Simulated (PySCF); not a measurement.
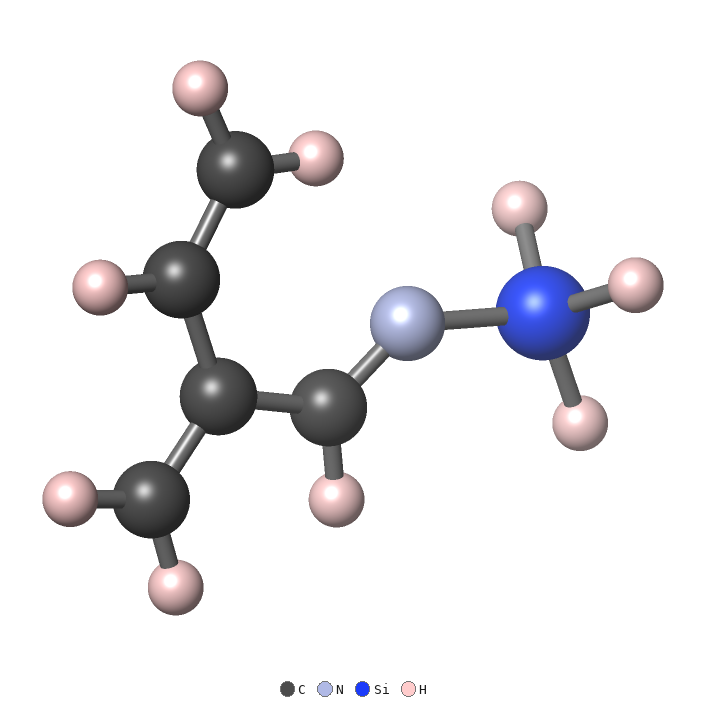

Rendered structure (ball-and-stick style).

The computed structure is the end point of a GFN2-xTB optimisation. No frequency run is at hand to confirm it as a minimum.

Describe the molecule.

It has 16 atoms: 5 carbon, 9 hydrogen, 1 nitrogen and 1 silicon (C₅H₉NSi). Its SMILES string is `C=CC(=C)/C=N/[SiH3]`. It has no ring. Among its groups: alkene, imine, Si–H bond, Si–N bond. The point group is C1. Coordination: 5 C trigonal planar; 1 N bent; 1 Si tetrahedral.

More results for the same structure follow; atom numbers are the same in all pictures, views and colours differ.

## Geometry

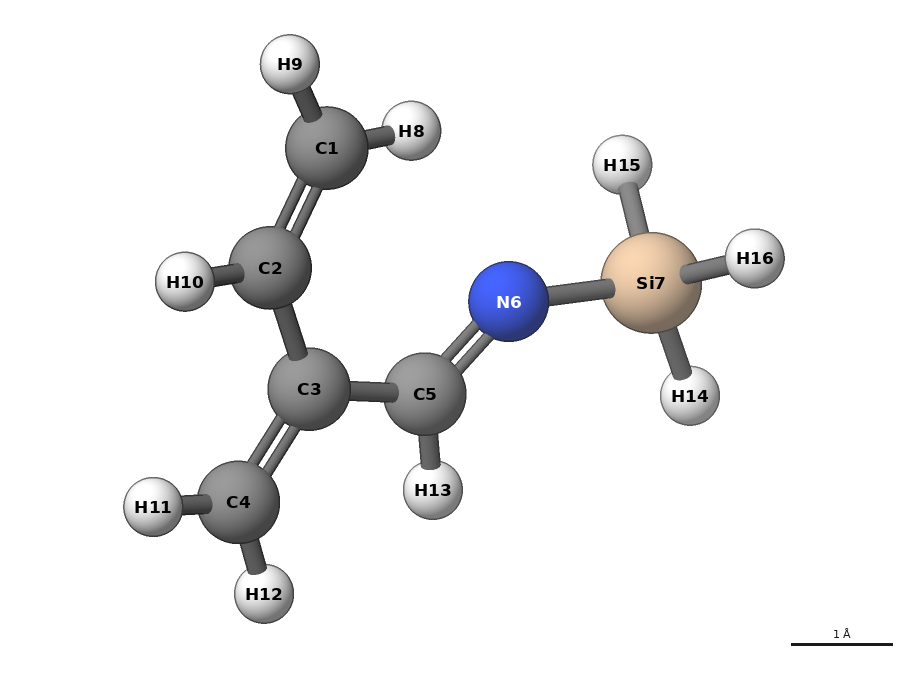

The atoms are numbered. No frequency run is at hand to confirm it as a minimum.

Estimate the angles C1–C2–C3, C2–C3–C4, C3–C2–H10, C3–C4–H11, C3–C4–H12, C3–C5–H13, C4–C3–C5, C5–N6–Si7, N6–C5–H13, N6–Si7–H14, N6–Si7–H15, N6–Si7–H16.

| angle | degrees |
| --- | --- |
| C1–C2–C3 | 126.6 |
| C2–C3–C4 | 119.8 |
| C3–C2–H10 | 113.8 |
| C3–C4–H11 | 121.8 |
| C3–C4–H12 | 121.9 |
| C3–C5–H13 | 113.0 |
| C4–C3–C5 | 117.5 |
| C5–N6–Si7 | 134.3 |
| N6–C5–H13 | 122.1 |
| N6–Si7–H14 | 117.1 |
| N6–Si7–H15 | 103.2 |
| N6–Si7–H16 | 103.1 |

## Dipole moment

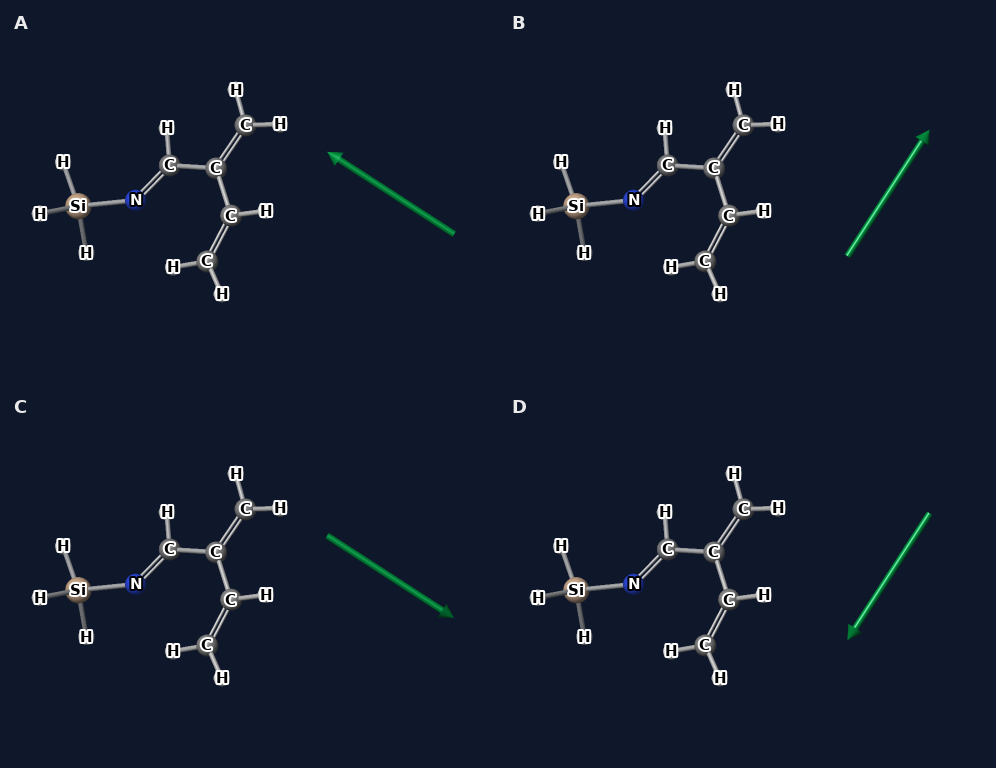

The same molecule four times, each with an arrow. No frequency run is at hand to confirm it as a minimum. Properties computed with CAM-B3LYP/def2-SVPD, gas phase (PySCF 2.14.0).

Which arrow points along the dipole moment, from the negative to the positive end?

Answer. B. The dipole moment is 1.57 D.

## Polarisability

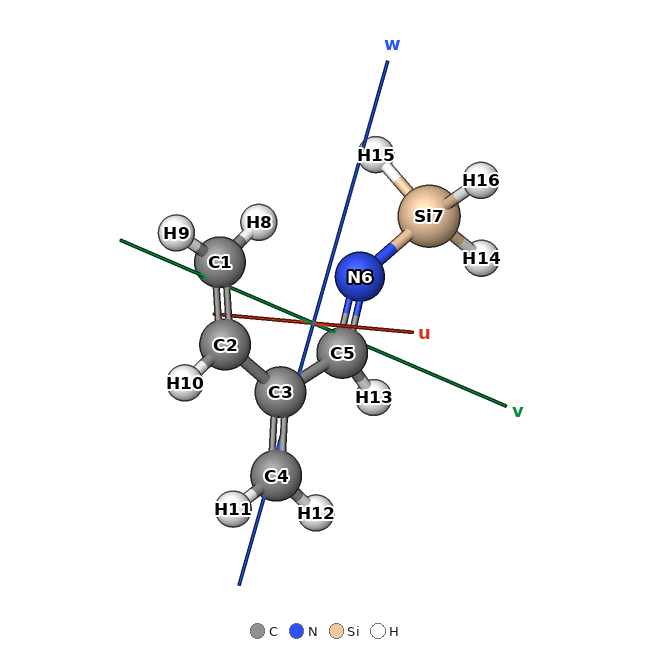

The lines u, v and w are the principal axes of the static dipole polarisability. No frequency run is at hand to confirm it as a minimum. Level of theory: CAM-B3LYP/def2-SVPD (PySCF 2.14.0).

Along which axis is the molecule most polarisable, and along which least?

Answer. Most along w (nearly parallel to the C5–N6 bond), least along u.

Give the three principal values.

Answer. u 64.7, v 99.9, w 137.0 bohr³; mean 100.6, anisotropy 62.6 bohr³.

## Excitation

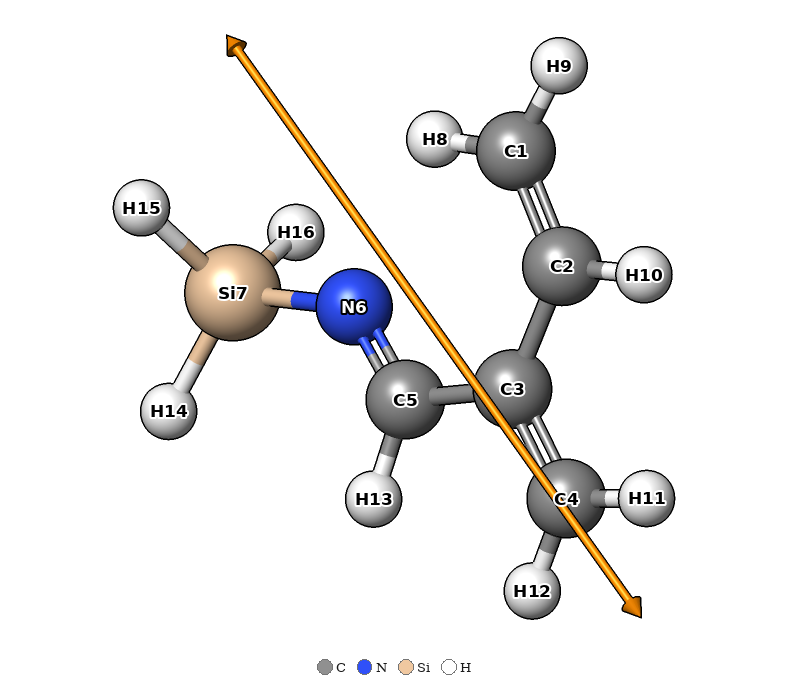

The double arrow shows the direction of the transition dipole to excited singlet state 6 (its length means nothing). No frequency run is at hand to confirm it as a minimum. Properties computed with TDDFT CAM-B3LYP/def2-SVPD, vertical, gas phase, core orbitals frozen in the response (PySCF 2.14.0).

How is the transition polarised?

Answer. Nearly parallel to the C5–N6 bond.

Give its energy, strength and character.

Answer. 6.48 eV (191 nm), oscillator strength 0.46, mainly HOMO−2 → LUMO (weight 0.63); transition dipole 4.30 D.

The geometry is semi-empirical. Around Si such bond lengths and angles can be off by a tenth of an ångström or more and by several degrees, and values that hang on the shape move with them.

Timing: the TDDFT CAM-B3LYP/def2-SVPD run behind this (16 atoms in its input) took 48 s of wall time on one thread (processor not recorded).
